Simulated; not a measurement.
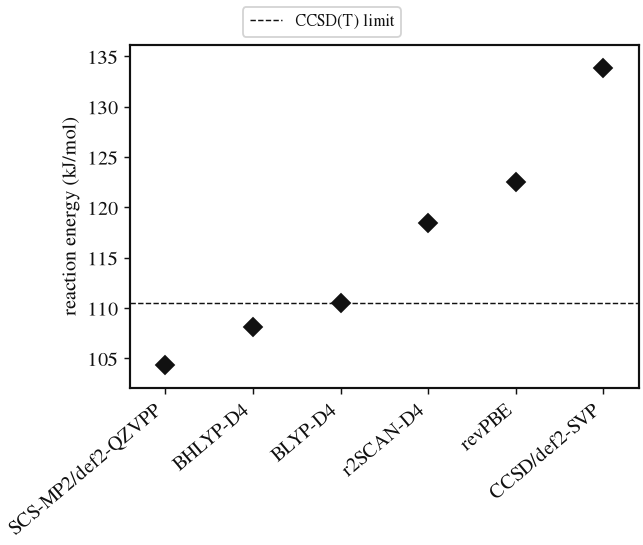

Electronic reaction energy of CH₅BSSi (CB1[SiH2]S1) → CH₅BSSi (BC1[SiH2]S1) (SMILES in brackets) at several levels (functionals in def2-TZVPP unless a basis is named), isolated molecules at PBE0-D4 triple-zeta geometries, minima by their frequencies, no zero-point or thermal terms. The line is frozen-core CCSD(T) at the basis limit (MP2 extrapolated from triple and quadruple zeta, plus CCSD(T) less MP2 in a smaller set). No dispersion term is added to revPBE. The distance of SCS-MP2/def2-QZVPP and CCSD/def2-SVP to the limit includes basis error.

### What do zero-point energy and temperature add?

Zero-point change −7.5 kJ/mol; at 298.15 K and 1 bar the CCSD(T) limit plus thermal terms gives an enthalpy of reaction of 101.9 and a free energy of 105.7 kJ/mol (harmonic PBE0-D4 modes, ideal gas).

### Give the values.

| level | kJ/mol | less CCSD(T) limit |
| --- | --- | --- |
| SCS-MP2/def2-QZVPP | 104.4 | −6.1 |
| BHLYP-D4 | 108.1 | −2.4 |
| BLYP-D4 | 110.5 | 0.0 |
| r2SCAN-D4 | 118.5 | 8.0 |
| revPBE | 122.5 | 12.1 |
| CCSD/def2-SVP | 133.8 | 23.3 |
| CCSD(T) limit | 110.5 | 0.0 |
